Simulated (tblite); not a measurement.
# C$_{5}$H$_{10}$O$_{2}$SSi: geometry relaxation (part 1 of 2)

C$_{5}$H$_{10}$O$_{2}$SSi, computed with GFN2-xTB geometry optimisation, gas phase (tblite 0.8.0).

It belongs to a series of runs on one base structure; here: H on C replaced by SCH3.

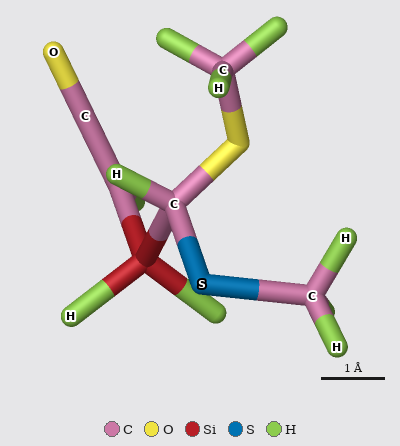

Fig. 1: The structure as given in the input (stick view, seen at an oblique angle). Bond lengths as drawn: C–C 1.29 Å, C–H 1.08 to 1.10 Å, C–O 1.18 to 1.43 Å, C–S 1.81 to 1.84 Å, C–Si 1.83 to 1.90 Å and H–Si 1.49 to 1.50 Å.

**Key numbers**

| quantity | value |
| --- | --- |
| outcome | converged |
| total energy | −785.4341 eV |
| hardware | 1 CPU thread, shared host |
| wall time | 1.8 s |
| peak memory | 0.18 GiB |

**The input**
```
{"job": {"kind": "relax", "xc": "GFN2-xTB", "basis": "xTB"}, "charge": 0, "multiplicity": 1}
C      1.138600     1.991000     0.239200
O      0.170200     0.971400     0.474900
C      0.059500     0.053900    -0.616300
Si    -0.167200    -1.771700    -0.143600
C      1.135500    -2.351000     0.998100
C      2.307900    -1.823500     0.882200
O      3.375300    -1.329700     0.769900
S     -1.339300     0.526600    -1.717000
C     -2.557500     1.054200    -0.487300
H      1.138000     2.661100     1.109600
H      0.853700     2.572800    -0.647500
H      2.125500     1.561600     0.120500
H      0.954700     0.088400    -1.222100
H     -0.149600    -2.648800    -1.345300
H     -1.478700    -1.987800     0.543100
H      0.906300    -3.082600     1.760500
H     -2.219000     1.963100     0.027700
H     -3.500800     1.288700    -1.000200
H     -2.762800     0.271500     0.246100
```

The first line tells a small driver script what to run in tblite; the rest is the geometry in Å.

Launch command:
```bash
OMP_NUM_THREADS=1 python <driver script> task.json out
```

**The program's output**
```
step      E/eV     max force
  0    -785.09316    1.860
  1    -785.14897    4.240
  2    -785.19960    2.181
  3    -785.23517    0.460
  4    -785.24785    0.268
  5    -785.26994    0.548
  6    -785.28059    0.378
  7    -785.28888    0.295
  8    -785.29755    0.333
  9    -785.30563    0.277
 10    -785.31184    0.192
 11    -785.31634    0.143
 12    -785.31958    0.194
 13    -785.32252    0.182
 14    -785.32557    0.164
 15    -785.32831    0.164
 16    -785.33081    0.173
 17    -785.33356    0.204
 18    -785.33699    0.180
 19    -785.34125    0.231
 20    -785.34568    0.186
 21    -785.34935    0.159
 22    -785.35225    0.135
 23    -785.35470    0.153
 24    -785.35694    0.144
 25    -785.35884    0.118
 26    -785.36018    0.108
 27    -785.36119    0.091
 28    -785.36212    0.081
 29    -785.36298    0.075
 30    -785.36379    0.077
 31    -785.36462    0.107
 32    -785.36547    0.116
 33    -785.36642    0.087
 34    -785.36750    0.093
 35    -785.36867    0.080
 36    -785.36994    0.124
 37    -785.37138    0.126
 38    -785.37300    0.112
 39    -785.37468    0.111
 40    -785.37621    0.077
 41    -785.37750    0.086
 42    -785.37859    0.079
 43    -785.37968    0.072
 44    -785.38092    0.080
 45    -785.38229    0.089
 46    -785.38361    0.087
 47    -785.38476    0.084
 48    -785.38581    0.080
 49    -785.38684    0.075
 50    -785.38785    0.105
 51    -785.38887    0.085
 52    -785.39014    0.081
 53    -785.39268    0.115
 54    -785.39412    0.115
 55    -785.39605    0.091
 56    -785.39760    0.096
 57    -785.39933    0.106
 58    -785.40102    0.139
 59    -785.40244    0.114
 60    -785.40363    0.075
 61    -785.40459    0.080
 62    -785.40576    0.091
 63    -785.40701    0.126
 64    -785.40866    0.139
 65    -785.41079    0.121
 66    -785.41335    0.173
 67    -785.41492    0.114
 68    -785.41617    0.070
 69    -785.41681    0.059
 70    -785.41767    0.077
 71    -785.41828    0.057
 72    -785.41865    0.053
 73    -785.41911    0.049
 74    -785.41982    0.068
 75    -785.42064    0.064
 76    -785.42131    0.057
 77    -785.42175    0.063
 78    -785.42214    0.055
 79    -785.42259    0.051
 80    -785.42317    0.058
 81    -785.42380    0.068
 82    -785.42442    0.097
 83    -785.42515    0.085
 84    -785.42602    0.070
 85    -785.42677    0.057
 86    -785.42732    0.060
 87    -785.42771    0.049
 88    -785.42810    0.051
 89    -785.42853    0.046
 90    -785.42888    0.045
 91    -785.42912    0.048
 92    -785.42935    0.036
 93    -785.42959    0.042
 94    -785.42982    0.038
 95    -785.43003    0.035
 96    -785.43026    0.035
 97    -785.43058    0.053
 98    -785.43099    0.066
 99    -785.43142    0.050
100    -785.43177    0.040
101    -785.43205    0.038
102    -785.43230    0.051
103    -785.43256    0.053
104    -785.43277    0.032
105    -785.43292    0.028
106    -785.43302    0.051
107    -785.43312    0.073
108    -785.43325    0.033
109    -785.43344    0.037
110    -785.43354    0.029
111    -785.43366    0.025
112    -785.43378    0.031
113    -785.43390    0.034
114    -785.43396    0.021
115    -785.43400    0.015
116    -785.43402    0.014
117    -785.43406    0.017
118    -785.43408    0.011
119    -785.43410    0.008
```

**Trajectory as extended XYZ (Å, eV, eV/Å), 12 of the 120 frames kept, from step=0 to step=119**
```
19
Properties=species:S:1:pos:R:3:forces:R:3 step=0 energy=-785.09316
C     1.1386    1.9910    0.2392   -0.8000   0.1410   0.2250
O     0.1702    0.9714    0.4749    0.5050  -0.4970  -0.6650
C     0.0595    0.0539   -0.6163   -0.1430   0.5490   0.8470
Si   -0.1672   -1.7717   -0.1436   -1.7740  -0.4370  -0.3500
C     1.1355   -2.3510    0.9981    1.0150  -0.1550   0.8500
C     2.3079   -1.8235    0.8822    1.6830   0.4100   0.3410
O     3.3753   -1.3297    0.7699   -1.6800  -0.6560   0.0000
S    -1.3393    0.5266   -1.7170   -0.0740   0.2010  -0.1100
C    -2.5575    1.0542   -0.4873   -0.5350   0.3000   0.3350
H     1.1380    2.6611    1.1096   -0.1020  -0.2890  -0.1560
H     0.8537    2.5728   -0.6475    0.1520  -0.0630   0.0290
H     2.1255    1.5616    0.1205    0.2800  -0.1000  -0.1000
H     0.9547    0.0884   -1.2221    0.2080   0.2530  -0.4230
H    -0.1496   -2.6488   -1.3453   -0.0230   0.4170   0.1020
H    -1.4787   -1.9878    0.5431    0.4010   0.1660  -0.2080
H     0.9063   -3.0826    1.7605    0.1380   0.2130  -0.2970
H    -2.2190    1.9631    0.0277    0.0620  -0.3460  -0.1890
H    -3.5008    1.2887   -1.0002    0.4460  -0.1300  -0.0670
H    -2.7628    0.2715    0.2461    0.2400   0.0240  -0.1660
19
Properties=species:S:1:pos:R:3:forces:R:3 step=11 energy=-785.31634
C     1.1200    1.9593    0.2367   -0.0110   0.0180   0.0030
O     0.2388    0.8819    0.4639    0.0280  -0.0290   0.0050
C     0.0613    0.0401   -0.6273    0.0890  -0.0500   0.0040
Si   -0.2237   -1.7807   -0.1006   -0.0430   0.0120  -0.0670
C     1.1567   -2.3121    1.0648   -0.0380   0.0620  -0.1020
C     2.3406   -1.8173    0.9311   -0.0060  -0.0750   0.0950
O     3.3789   -1.3210    0.7617   -0.1020   0.0110   0.0100
S    -1.3212    0.5927   -1.7218   -0.0850   0.0850  -0.0430
C    -2.5566    1.0593   -0.4804    0.0040   0.0060   0.0020
H     1.0672    2.5915    1.1212    0.0430  -0.0040   0.0030
H     0.8324    2.5408   -0.6461   -0.0690  -0.0270   0.0130
H     2.1446    1.5923    0.0968   -0.0340   0.0370   0.0340
H     0.9170    0.1017   -1.3078    0.0910  -0.1090  -0.0130
H    -0.1926   -2.5307   -1.3654   -0.0490  -0.0150   0.0520
H    -1.5152   -1.9562    0.5709    0.0830   0.0370   0.0260
H     0.9370   -3.1009    1.7584    0.0790   0.0740  -0.0200
H    -2.2090    1.9448    0.0434   -0.0090  -0.0040   0.0250
H    -3.4681    1.2775   -1.0270   -0.0060   0.0120   0.0140
H    -2.7181    0.2461    0.2200    0.0330  -0.0400  -0.0390
19
Properties=species:S:1:pos:R:3:forces:R:3 step=22 energy=-785.35225
C     1.1042    1.9440    0.2401   -0.0280  -0.0120   0.0000
O     0.3171    0.7924    0.4547   -0.0120  -0.0120   0.0260
C     0.0979    0.0097   -0.6719   -0.0550   0.0610   0.0010
Si   -0.2616   -1.7929   -0.1230    0.0700   0.0960   0.0190
C     1.1403   -2.2932    1.0295    0.0030  -0.0200  -0.0280
C     2.3186   -1.7747    0.9366   -0.0760  -0.0960   0.0560
O     3.3621   -1.2793    0.8113   -0.0280   0.0560  -0.0250
S    -1.2566    0.7154   -1.7362    0.0760  -0.0750   0.0470
C    -2.5256    1.0573   -0.4839    0.0240   0.0070   0.0240
H     1.0314    2.5536    1.1392   -0.0080  -0.0370   0.0140
H     0.7387    2.5152   -0.6186   -0.0160   0.0030  -0.0180
H     2.1491    1.6645    0.0712    0.0260   0.0140  -0.0410
H     0.9640    0.0238   -1.3475   -0.0430   0.0240  -0.0010
H    -0.3105   -2.5694   -1.3706   -0.0570  -0.0240   0.0930
H    -1.4981   -1.8812    0.6575    0.0030  -0.0130  -0.0500
H     0.9442   -3.0636    1.7546    0.0220   0.0750  -0.0900
H    -2.2190    1.9155    0.1061    0.0260   0.0030   0.0390
H    -3.4489    1.2830   -1.0092    0.0630  -0.0220  -0.0490
H    -2.6568    0.1893    0.1528    0.0090  -0.0280  -0.0180
19
Properties=species:S:1:pos:R:3:forces:R:3 step=32 energy=-785.36547
C     1.0937    1.9447    0.2419    0.0030  -0.0210  -0.0100
O     0.3490    0.7666    0.4572   -0.0100  -0.0090   0.0080
C     0.1172    0.0073   -0.6829   -0.0300   0.0100  -0.0160
Si   -0.2721   -1.7809   -0.1180   -0.0310   0.0230  -0.0080
C     1.1388   -2.2963    1.0071   -0.0320   0.0050   0.0090
C     2.3063   -1.7543    0.9385    0.0180   0.0080   0.0150
O     3.3367   -1.2298    0.8220   -0.0300   0.0090  -0.0120
S    -1.2184    0.7475   -1.7332    0.0950  -0.0640   0.0160
C    -2.4932    1.0461   -0.4805    0.0080  -0.0030  -0.0180
H     1.0283    2.5322    1.1562   -0.0050  -0.0040  -0.0220
H     0.6826    2.5096   -0.6008    0.0030   0.0500   0.0290
H     2.1418    1.7022    0.0351    0.0100   0.0120  -0.0260
H     0.9805    0.0175   -1.3621   -0.0050  -0.0060   0.0300
H    -0.3995   -2.6095   -1.3213    0.0080   0.0050  -0.0160
H    -1.5050   -1.8484    0.6704    0.0060   0.0250   0.0130
H     0.9319   -3.0645    1.7253    0.0400  -0.0430  -0.0050
H    -2.2008    1.8824    0.1479    0.0200  -0.0060  -0.0040
H    -3.3984    1.2842   -1.0290   -0.0340   0.0130   0.0390
H    -2.6291    0.1526    0.1189   -0.0330  -0.0040  -0.0210
19
Properties=species:S:1:pos:R:3:forces:R:3 step=43 energy=-785.37968
C     1.0837    1.9675    0.2387   -0.0040  -0.0390  -0.0150
O     0.3669    0.7723    0.4630   -0.0180   0.0090  -0.0140
C     0.1447   -0.0051   -0.6669    0.0030  -0.0050   0.0000
Si   -0.2988   -1.7745   -0.0833   -0.0530   0.0400  -0.0230
C     1.1201   -2.3155    1.0140    0.0280  -0.0210  -0.0500
C     2.2608   -1.7201    0.9366    0.0680   0.0070   0.0230
O     3.2570   -1.1361    0.8133    0.0020   0.0310   0.0150
S    -1.1765    0.7063   -1.7476    0.0070   0.0020   0.0090
C    -2.4575    1.0157   -0.4999    0.0350  -0.0030  -0.0300
H     1.0731    2.5104    1.1833    0.0320   0.0000  -0.0620
H     0.6113    2.5685   -0.5470   -0.0080  -0.0150   0.0470
H     2.1169    1.7486   -0.0581   -0.0360   0.0100   0.0270
H     1.0230   -0.0130   -1.3262   -0.0340  -0.0140  -0.0140
H    -0.4751   -2.6185   -1.2708    0.0170   0.0280  -0.0070
H    -1.5298   -1.7663    0.7098    0.0200  -0.0210   0.0480
H     0.9825   -3.1647    1.6498   -0.0210  -0.0460   0.0400
H    -2.1120    1.7997    0.1684   -0.0390  -0.0290   0.0130
H    -3.3472    1.3335   -1.0339    0.0300   0.0270  -0.0020
H    -2.6528    0.1006    0.0493   -0.0310   0.0400  -0.0070
19
Properties=species:S:1:pos:R:3:forces:R:3 step=54 energy=-785.39412
C     1.0659    1.9738    0.2305   -0.0120  -0.0440  -0.0220
O     0.3834    0.7604    0.4696   -0.0230   0.0640   0.0260
C     0.1570   -0.0265   -0.6539    0.0300   0.0440   0.0700
Si   -0.3183   -1.7726   -0.0360    0.0160   0.0030  -0.0320
C     1.1470   -2.3747    0.9654    0.0180   0.0380   0.0360
C     2.2377   -1.6869    0.9534   -0.0560  -0.0500   0.0210
O     3.1779   -1.0125    0.8658    0.1060   0.0330   0.0130
S    -1.1274    0.6961   -1.7561   -0.1050   0.0410  -0.0210
C    -2.4322    1.0070   -0.5318    0.0430  -0.0130  -0.0380
H     1.1394    2.4895    1.1870    0.0260  -0.0700  -0.0120
H     0.5185    2.6055   -0.4781    0.0050  -0.0570  -0.0250
H     2.0658    1.7712   -0.1680    0.0170   0.0510   0.0120
H     1.0400   -0.0655   -1.3057    0.0050   0.0080   0.0030
H    -0.5589   -2.5907   -1.2271   -0.0390  -0.0420  -0.0110
H    -1.4870   -1.7241    0.8422   -0.0300  -0.0010   0.0120
H     1.0295   -3.2554    1.5621    0.0470  -0.0310  -0.0130
H    -2.0489    1.6970    0.2154   -0.0450  -0.0380   0.0000
H    -3.2652    1.4471   -1.0686    0.0070   0.0450  -0.0060
H    -2.7341    0.0706   -0.0737   -0.0110   0.0200  -0.0110
```

Hardware: one thread of Arm Neoverse N1. The machine was shared with other jobs.
